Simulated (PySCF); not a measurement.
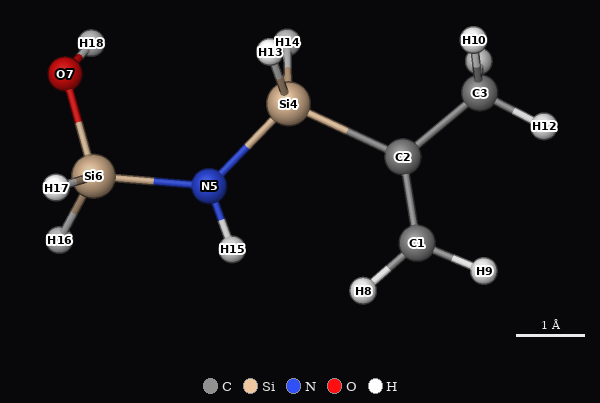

Fig. 1: The input geometry (ball-and-stick view, seen at a tilt; atoms are numbered from 1 in the order of the input).

# NMR shielding calculation of C3H11NOSi2

- system: C3H11NOSi2, SMILES C=C(C)[SiH2]N[SiH2]O
- method: GIAO WP04/pcSseg-1 NMR shielding, non-relativistic, gas phase (PySCF 2.14.0)

Some settings of this run were made unusual or wrong on purpose. The geometry comes from this level: GFN2-xTB. Figures and captions count atoms from 1; the log counts them from 0 in places.

The input:
```
{"job": {"kind": "nmr", "xc": "WP04", "basis": "pcSseg-1", "pop": true, "grid": 0, "scf": {"max_cycle": 100}}, "charge": 0, "multiplicity": 1}
C     -1.757917    -1.165413    -0.969425
C     -1.619196    -0.228958    -0.042317
C     -2.810238     0.309008     0.687835
Si     0.024700     0.563091     0.437657
N      1.324270    -0.414181    -0.140432
Si     3.011826    -0.024249    -0.200858
O      3.355440     1.065773     0.946171
H     -0.918520    -1.563922    -1.515851
H     -2.721256    -1.579924    -1.231756
H     -2.874493     1.387154     0.549672
H     -2.708011     0.123150     1.755918
H     -3.736039    -0.145837     0.339644
H      0.084337     1.928646    -0.102171
H      0.121709     0.633476     1.908498
H      1.061600    -1.233280    -0.660421
H      3.716098    -1.292362     0.004897
H      3.408154     0.689407    -1.407474
H      3.028776     0.954738     1.834477
```

The first line tells a small driver script what to run in PySCF; the rest is the geometry in Å.

Command:
```bash
OMP_NUM_THREADS=1 python <driver script> task.json out
```

Output:
```
final grid: 15480 points
cycle   1  E = -841.8992543510  dE =  6.448e-01  |g| = 1.310e+00  |ddm| = 3.885e+00
cycle   2  E = -841.3643085523  dE =  5.349e-01  |g| = 2.039e+00  |ddm| = 2.724e+00
cycle   3  E = -842.2179235177  dE = -8.536e-01  |g| = 1.924e-01  |ddm| = 2.069e+00
cycle   4  E = -842.2233635471  dE = -5.440e-03  |g| = 9.919e-02  |ddm| = 1.983e-01
cycle   5  E = -842.2255351462  dE = -2.172e-03  |g| = 2.292e-02  |ddm| = 8.825e-02
cycle   6  E = -842.2256237810  dE = -8.863e-05  |g| = 1.137e-02  |ddm| = 2.663e-02
cycle   7  E = -842.2256539495  dE = -3.017e-05  |g| = 2.427e-03  |ddm| = 9.703e-03
cycle   8  E = -842.2256550362  dE = -1.087e-06  |g| = 1.068e-03  |ddm| = 2.346e-03
cycle   9  E = -842.2256553173  dE = -2.811e-07  |g| = 1.671e-04  |ddm| = 1.010e-03
cycle  10  E = -842.2256553248  dE = -7.447e-09  |g| = 4.428e-05  |ddm| = 2.297e-04
cycle  11  E = -842.2256553252  dE = -4.075e-10  |g| = 1.519e-05  |ddm| = 4.116e-05
converged SCF energy = -842.2256553252

GIAO shielding tensors (ppm)
atom      isotropic    diamagn.    paramagn.     s11        s22        s33       span
  0 C       46.716     256.502    -209.786    -69.199     67.177    142.170    211.369
  1 C       25.389     265.886    -240.497    -87.070     -0.398    163.635    250.705
  2 C      148.688     247.051     -98.363    134.858    138.021    173.184     38.327
  3 Si     386.893     887.204    -500.311    360.456    369.545    430.678     70.222
  4 N      242.602     332.676     -90.073    205.560    239.497    282.750     77.190
  5 Si     380.214     881.519    -501.305    362.929    369.571    408.142     45.214
  6 O      301.087     389.911     -88.824    271.750    306.459    325.051     53.300
  7 H       26.880      35.995      -9.115     24.476     25.138     31.028      6.552
  8 H       26.231      31.131      -4.901     23.581     25.522     29.590      6.009
  9 H       30.070      29.580       0.490     26.291     28.979     34.940      8.648
 10 H       29.998      29.797       0.201     26.270     28.903     34.821      8.551
 11 H       30.052      28.204       1.848     26.665     28.792     34.699      8.035
 12 H       27.592      33.845      -6.254     24.016     26.797     31.962      7.945
 13 H       27.776      34.597      -6.820     23.543     27.529     32.257      8.715
 14 H       32.322      38.114      -5.792     23.380     30.566     43.019     19.639
 15 H       27.490      29.161      -1.671     23.689     25.605     33.175      9.486
 16 H       27.664      29.854      -2.190     24.059     25.794     33.140      9.082
 17 H       30.278      32.817      -2.540     22.352     26.288     42.192     19.841
```

Outcome:

- outcome: converged
- total energy: −842.225655 hartree
- HOMO: −8.43 eV
- LUMO: −2.14 eV
- dipole moment: 1.95 D
- isotropic shielding, C: 25.4 to 148.7 ppm
- isotropic shielding, Si: 380.2 to 386.9 ppm
- isotropic shielding, N: 242.6 ppm
- isotropic shielding, O: 301.1 ppm
- isotropic shielding, H: 26.2 to 32.3 ppm
- hardware: 1 CPU thread, shared host
- wall time: 14 s
- peak memory: 0.82 GiB

What went wrong:

Some settings of this run were drawn to be unusual or wrong; see grid = 0. It converged; results that depend on the unusual settings are not reference values.

Hardware used: one thread of Arm Neoverse V2. The machine was shared with other jobs.
